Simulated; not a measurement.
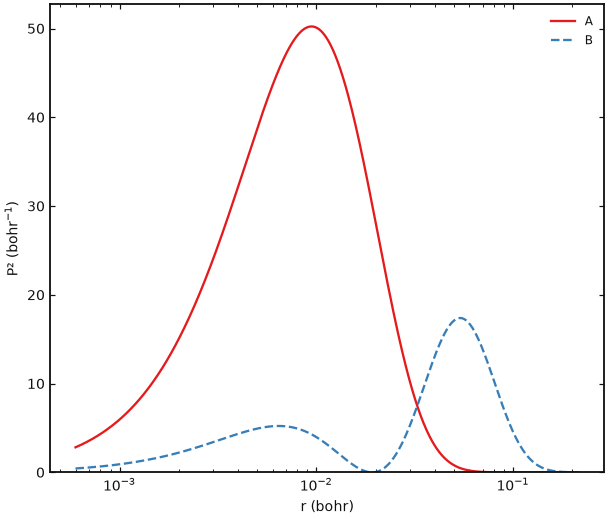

The polonium ion Po⁸⁰⁺ in the configuration [He] 2s2. Theory: scalar-relativistic Kohn-Sham, PBE, spin-polarised, spherical densities, point nucleus (computed with the in-house radial solver).

```
Z 84
configuration [He] 2s2 2p0 3s0
relativity scalar-relativistic
functional pbe,pbe
spin polarised
nucleus point
c 137.035999084
```

The plot shows the radial probability densities P² of 2s and 1s.

> Which curve belongs to which orbital?

A is 1s; B is 2s. 1s: outer maximum at 0.00946 bohr, ⟨r⟩ = 0.0155 bohr, 0 nodes, eigenvalue −103.9 keV; 2s: outer maximum at 0.0539 bohr, ⟨r⟩ = 0.0629 bohr, 1 node, eigenvalue −25.93 keV.

The run behind this took 0.07 s of wall time on one thread (processor not recorded).
